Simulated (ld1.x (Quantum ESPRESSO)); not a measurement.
# Lutetium: generating and testing a TM potential

Aim: build the potential from the settings below, then test how well it stands in for the atom: other configurations, scattering, ghost states and the plane-wave cutoff that it needs.

Program: ld1.x (Quantum ESPRESSO) 7.5. Reference atom: PBE, scalar-relativistic, spherical and spin-unpolarised. All values are calculated.

## Step 1: The atom and the settings

Typed settings, in words:

| Item | Value |
| --- | --- |
| element | lutetium (Lu, Z = 71) |
| type | norm-conserving Troullier–Martins (Kleinman–Bylander form) |
| frozen core | [Kr] 4d10 |
| valence charge | 25 |
| reference configuration | 4f14 5s2 5p6 5d1 6s2 6p0 |
| partial waves | 5s (bound): rc 1.45 bohr; 5p (bound): rc 1.65 bohr; 4f (bound): rc 1.05 bohr; 5d (bound): rc 2.30 bohr |
| occupied shells without a wave | 6s |
| local potential | the d channel |
| core correction | a·sin(br)/r model core inside 0.75 bohr |

The nodes and maxima of the atom's own shells, from an earlier all-electron run, set the scale for the radii.

All-electron outer shells of the reference configuration (PBE, scalar-relativistic, ld1.x):

```json
{"shell": "4p", "level (eV)": "-358.18", "outermost node (bohr)": "0.25", "outermost maximum (bohr)": "0.47"}
{"shell": "4d", "level (eV)": "-191.92", "outermost node (bohr)": "0.23", "outermost maximum (bohr)": "0.48"}
{"shell": "5s", "level (eV)": "-61.06", "outermost node (bohr)": "0.57", "outermost maximum (bohr)": "1.04"}
{"shell": "5p", "level (eV)": "-31.66", "outermost node (bohr)": "0.61", "outermost maximum (bohr)": "1.19"}
{"shell": "4f", "level (eV)": "-9.62", "outermost node (bohr)": "–", "outermost maximum (bohr)": "0.47"}
{"shell": "6s", "level (eV)": "-4.66", "outermost node (bohr)": "1.41", "outermost maximum (bohr)": "3.08"}
{"shell": "5d", "level (eV)": "-1.75", "outermost node (bohr)": "0.68", "outermost maximum (bohr)": "1.84"}
{"shell": "6p", "level (eV)": "-1.34", "outermost node (bohr)": "1.73", "outermost maximum (bohr)": "4.26"}
```

## Step 2: Generating the potential

Lu.in

```
 &input
   title='Lu', zed=71., rel=1, dft='PBE', iswitch=3,
   config='[Xe] 4f14 5d1 6s2 6p0',
   nld=4, rlderiv=2.50, eminld=-6.0, emaxld=5.0, deld=0.02
 /
 &inputp
   pseudotype=2, tm=.true., lloc=2,
   nlcc=.true., rcore=0.75,
   file_pseudopw='Lu.UPF', file_wfcaegen='ae.wfc', file_wfcncgen='nc.wfc', file_beta='beta', file_chi='chi'
 /
4
5S  1  0   2.00   0.00  1.45  1.45  0.0
5P  2  1   6.00   0.00  1.65  1.65  0.0
4F  4  3  14.00   0.00  1.05  1.05  0.0
5D  3  2   1.00   0.00  2.30  2.30  0.0
 &test
   configts(1)='4f14 5s2 5p6 5d1 6s2 6p0'
 /
```

Run with:

```
ld1.x < Lu.in > Lu.out
```

Output in Lu.out (without the banner and most projector matrices):

```text
     Program LD1 v.7.5
     --------------------------- All-electron run ----------------------------

     Lu
     scalar relativistic calculation

     atomic number is 71.00
     dft =PBE   lsd =0 sic =0 latt =0  beta=0.20 tr2=1.0E-14
     Exchange-correlation= PBE
                           (   1   4   3   4   0   0   0)
     mesh =1271 r(mesh) = 100.71756 a.u. xmin = -7.00 dx = 0.01250
     1 Ry =  13.60569312 eV, c = 137.03599908

     n l     nl                  e(Ry)          e(Ha)          e(eV)
     1 0     1S 1( 2.00)     -4648.5360     -2324.2680    -63246.5547
     2 0     2S 1( 2.00)      -791.2845      -395.6422    -10765.9736
     2 1     2P 1( 6.00)      -696.0548      -348.0274     -9470.3078
     3 0     3S 1( 2.00)      -179.3236       -89.6618     -2439.8215
     3 1     3P 1( 6.00)      -150.7516       -75.3758     -2051.0794
     4 0     4S 1( 2.00)       -35.6988       -17.8494      -485.7065
     4 1     4P 1( 6.00)       -26.3256       -13.1628      -358.1779
     3 2     3D 1(10.00)      -116.4756       -58.2378     -1584.7315
     5 0     5S 1( 2.00)        -4.4877        -2.2439       -61.0585
     5 1     5P 1( 6.00)        -2.3270        -1.1635       -31.6611
     4 2     4D 1(10.00)       -14.1055        -7.0527      -191.9148
     4 3     4F 1(14.00)        -0.7073        -0.3537        -9.6238
     5 2     5D 1( 1.00)        -0.1286        -0.0643        -1.7493
     6 0     6S 1( 2.00)        -0.3424        -0.1712        -4.6591
     6 1     6P 1( 0.00)        -0.0988        -0.0494        -1.3448

     final scf error:  8.3E-15 reached in  37 iterations

     Etot =  -29126.697660 Ry,  -14563.348830 Ha, -396288.910042 eV

     Ekin =   31830.985536 Ry,   15915.492768 Ha,  433082.621009 eV
     Encl =  -71781.075823 Ry,  -35890.537911 Ha, -976631.289685 eV
     Eh   =   11423.681959 Ry,    5711.840979 Ha,  155427.111063 eV
     Exc  =    -600.289331 Ry,    -300.144666 Ha,   -8167.352428 eV

     normalization and overlap integrals

     s(1S/1S) =  1.000000  <r> =   0.0193  <r2> =    0.0005  r(max) =   0.0121
     s(2S/2S) =  1.000000  <r> =   0.0818  <r2> =    0.0079  r(max) =   0.0689
     s(2P/2P) =  1.000000  <r> =   0.0729  <r2> =    0.0065  r(max) =   0.0564
     s(3S/3S) =  1.000000  <r> =   0.2126  <r2> =    0.0517  r(max) =   0.1969
     s(3P/3P) =  1.000000  <r> =   0.2123  <r2> =    0.0523  r(max) =   0.1920
     s(4S/4S) =  1.000000  <r> =   0.4779  <r2> =    0.2579  r(max) =   0.4437
     s(4P/4P) =  1.000000  <r> =   0.5078  <r2> =    0.2935  r(max) =   0.4664
     s(3D/3D) =  1.000000  <r> =   0.1925  <r2> =    0.0434  r(max) =   0.1572
     s(5S/5S) =  1.000000  <r> =   1.1711  <r2> =    1.5453  r(max) =   1.0380
     s(5P/5P) =  1.000000  <r> =   1.3946  <r2> =    2.2180  r(max) =   1.1910
     s(4D/4D) =  1.000000  <r> =   0.5475  <r2> =    0.3481  r(max) =   0.4782
     s(4F/4F) =  1.000000  <r> =   0.7246  <r2> =    0.7011  r(max) =   0.4664
     s(5D/5D) =  1.000000  <r> =   2.9304  <r2> =   11.0633  r(max) =   1.8447
     s(6S/6S) =  1.000000  <r> =   3.6444  <r2> =   15.1664  r(max) =   3.0797
     s(6P/6P) =  1.000000  <r> =   5.3952  <r2> =   33.9240  r(max) =   4.2623

     ------------------------ End of All-electron run ------------------------

     --------------------- Generating NC pseudopotential ---------------------

      Generating local pot.: lloc=2, matching radius rcloc =   2.3000

      Computing core charge for nlcc:

       r > 0.75 : true rho core
       r < 0.75 : rho core = a sin(br)/r    a=  43.82  b=   3.56

      Integrated core pseudo-charge :  14.00

      Wfc   5S  rcut= 1.437  Using Troullier-Martins method

      Wfc   5P  rcut= 1.669  Using Troullier-Martins method

      Wfc   4F  rcut= 1.038  Using Troullier-Martins method

     ------------------- End of pseudopotential generation -------------------

     [... the all-electron block is printed once more ...]


     Computing logarithmic derivative in   2.50575

       Warning: n=4, l=3 expected 0 nodes, found 1
       Setting wfc to zero for this iteration
       (This warning will only be printed once per wavefunction)

     Computing logarithmic derivative in   2.50575
     Computing the partial wave expansion
     R is outside the sphere for l=    0 j= 0.00
     R is outside the sphere for l=    1 j= 0.00
       no projector for channel:   2
     R is outside the sphere for l=    3 j= 0.00

     ---------------------- Testing the pseudopotential ----------------------

     Lu
     scalar relativistic calculation

     atomic number is 71.00   valence charge is 25.00
     dft =PBE   lsd =0 sic =0 latt =0  beta=0.20 tr2=1.0E-14
     mesh =1271 r(mesh) = 100.71756 xmin = -7.00 dx = 0.01250

     n l     nl             e AE (Ry)        e PS (Ry)    De AE-PS (Ry)
     4 3     4F   1(14.00)       -0.70733       -0.70731       -0.00002
     1 0     5S   1( 2.00)       -4.48772       -4.48774        0.00002
     2 1     5P   1( 6.00)       -2.32704       -2.32706        0.00001
     3 2     5D   1( 1.00)       -0.12857       -0.12857       -0.00000
     2 0     6S   1( 2.00)       -0.34244       -0.31711       -0.02532  !
     3 1     6P   1( 0.00)       -0.09884       -0.12849        0.02965  !

     eps = 1.1E-15  iter = 21

     Etot =  -29126.697660 Ry,  -14563.348830 Ha, -396288.910042 eV
     Etotps =  -570.999250 Ry,    -285.499625 Ha,   -7768.840570 eV

     Ekin =     633.939214 Ry,     316.969607 Ha,    8625.182407 eV
     Encl =   -1115.705788 Ry,    -557.852894 Ha,  -15179.950561 eV
     Ehrt =     512.915857 Ry,     256.457928 Ha,    6978.575746 eV
     Ecxc =     -95.580492 Ry,     -47.790246 Ha,   -1300.438846 eV
     (Ecc =     -33.296754 Ry,     -16.648377 Ha,    -453.025415 eV)
     Epseu=    -506.568041 Ry,    -253.284021 Ha,   -6892.209316 eV

     ---------------------- End of pseudopotential test ----------------------
```

It took 2.3 s on 1 thread of Neoverse-V2, shared host. (Generation and the later configuration tests together.)

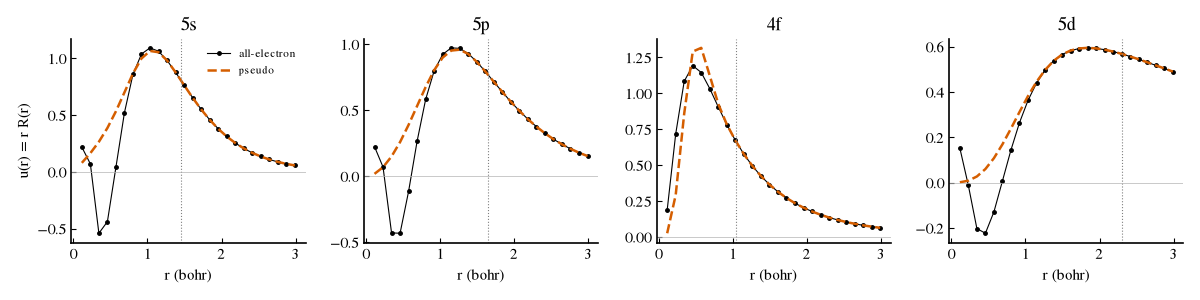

All-electron and pseudo partial waves (5s, 5p, 4f, 5d), with the matching radii dotted. The curves join 26 sampled radii, too few to resolve the innermost nodes.

[end of part 1 of 2]
